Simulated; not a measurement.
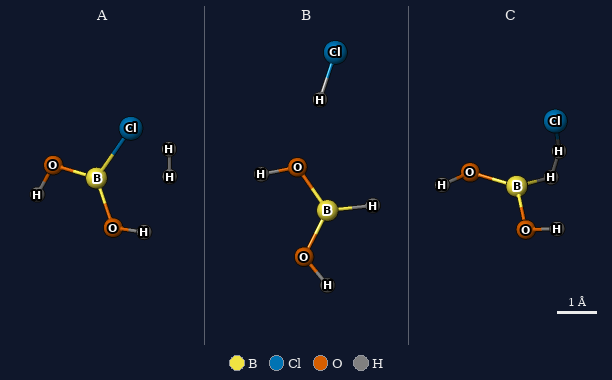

Three geometries of BH4O2Cl: a saddle point and the two minima that it joins, in shuffled order. Style: ball-and-stick. Shown at a tilt. Sticks join atoms that are closer than about 1.2 times the sum of their covalent radii (a little more with hydrogen).

Stationary points at PBE0-D4/def2-TZVP, single-point energies with CCSD(T)/CBS (def2-TZVPP where no basis is named). The energies are electronic, without zero-point or thermal terms, and both ends are the minima reached downhill from the saddle, with any fragments still in contact. CCSD(T)/CBS stands for a frozen-core estimate: MP2 correlation extrapolated from def2-TZVPP and def2-QZVPP, CCSD(T) minus MP2 from the smaller set.

Question: Which frame is the transition state, what reaction does it lead through, and what barrier is to be expected?

Answer: Frame C is the saddle point. Counted by bonded pieces, A holds BH₂ClO₂ + H₂ and B holds BH₃O₂ + HCl. From A over the saddle to B, bonds form: B–H (3.23 → 1.36 → 1.19 Å), Cl–H (3.40 → 1.65 → 1.30 Å). Bonds break: B–Cl (1.77 → 2.24 → 4.12 Å), H–H (0.75 → 0.96 → 3.07 Å). The saddle has one imaginary mode, 860i cm⁻¹. With CCSD(T)/CBS the barrier is 47.9 kcal/mol from A and 37.7 kcal/mol from B, and B lies 10.2 kcal/mol above A.

Timing: 3 of the runs behind this (PBE0-D4/def2-TZVP vibrational analysis; inputs of 8 atoms) needed 73 to 84 s of wall time each, on 2 threads of Arm Neoverse V2. Launch command: `dft run in.yaml --threads 2 --pin off --events-out ev --progress --plain --max-ram 4352MiB`. The hosts were shared with other jobs. The program was a development build.
